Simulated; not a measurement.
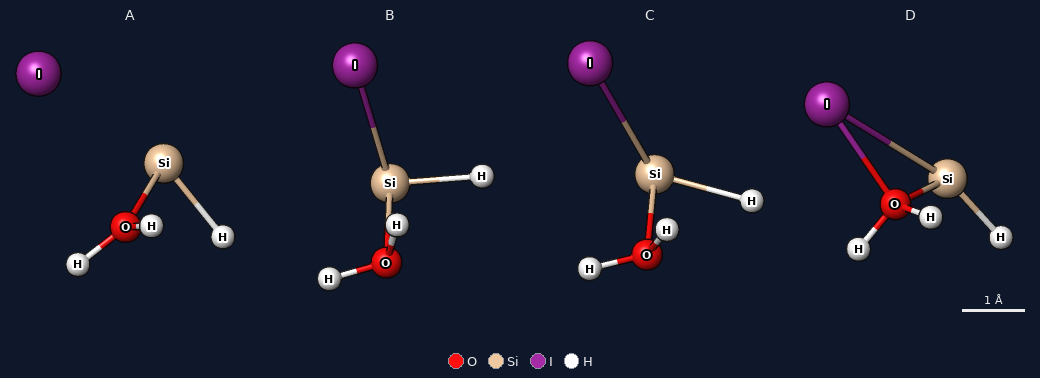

4 geometries from one relaxation of SiH3OI, in shuffled order. Style: ball-and-stick. Shown from a free direction.

It is one of the separated reactants of a reaction.

Theory: RKS PBE-D4/def2-SVP. (force threshold 0.03 eV/Å; at most 250 steps)

### Put them in the order of the run, from the start to the converged end.

D, A, C, B. They are steps 0, 3, 7, 14, at +8.105 eV, +2.528 eV, +0.573 eV relative to the last. Over 14 geometry steps the energy falls by 8.105 eV. The largest force component goes from 8.2 to 0.019 eV/Å. The largest moves after the best rigid fit, 1.14 Å, are those of I and H atoms. By element the largest moves are H 1.14 Å, I 1.14 Å, O 0.97 Å, Si 0.69 Å. Near-neighbour distances that change, for instance: I–O 2.050 → 3.272 Å, H–I 2.525 → 3.524 Å, O–Si 1.639 → 2.101 Å, I–Si 2.967 → 2.606 Å. Bonds break, among them: I–O (2.05 → 3.27 Å). Bond angles that change, for instance: I–Si–H 159.5° → 92.5°, O–Si–I 41.5° → 87.4°, O–Si–H 118.1° → 86.0°. The run took 19 s on 2 threads of Arm Neoverse V2, with other jobs on the host.
